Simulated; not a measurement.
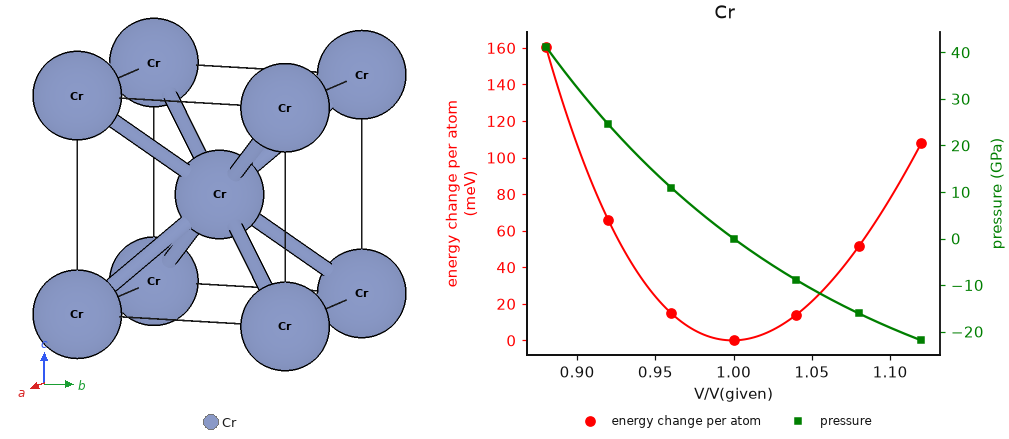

The picture above shows the energy change per atom and pressure against V/V(given) for Cr, space group Im-3m (No. 229). The conventional cell is drawn beside the plot.

Structure:
```yaml
crystal:
  lattice:
    - [-1.43135, 1.43135, 1.43135]
    - [1.43135, -1.43135, 1.43135]
    - [1.43135, 1.43135, -1.43135]
  atoms:
    - { symbol: Cr, position: [0.00000, 0.00000, 0.00000] }
```

Calculation: plane-wave DFT, scalar-relativistic PAW made under PBE with cores redone for the functional, no dispersion; the given relaxed cell is scaled uniformly, energy at zero smearing counts from the unscaled cell, pressure at the given Fermi-Dirac smearing is positive in compression. Level: revPBE, no spin polarisation.

- wave cutoff: 420 eV
- smearing width: 0.1 eV
- k mesh: 25×25×25

V(given) is 11.73 Å³/atom.

Give the fitted equation-of-state parameters.

A third-order Birch–Murnaghan fit gives V0 = 11.72 Å³/atom, B0 = 247 GPa and B′ = 4.2.

Read off the course of the pressure.

It falls from 41.23 GPa at V/V(given) 0.88 to −21.89 GPa at 1.12, and changes sign near 1.00.

Note: held non-magnetic: a magnetic state may lie lower.

The computed values:

| V/V(given) | energy change per atom (meV) | pressure (GPa) |
| --- | --- | --- |
| 0.88 | 161 | 41.23 |
| 0.92 | 66 | 24.50 |
| 0.96 | 15 | 10.96 |
| 1.00 | 0 | −0.01 |
| 1.04 | 14 | −8.90 |
| 1.08 | 52 | −16.09 |
| 1.12 | 108 | −21.89 |

Timing: 7 timed runs behind this (revPBE equation of state) took 0.85 to 0.96 s of wall time each (median 0.93 s), on 4 threads (processor not recorded). The program was a development build.
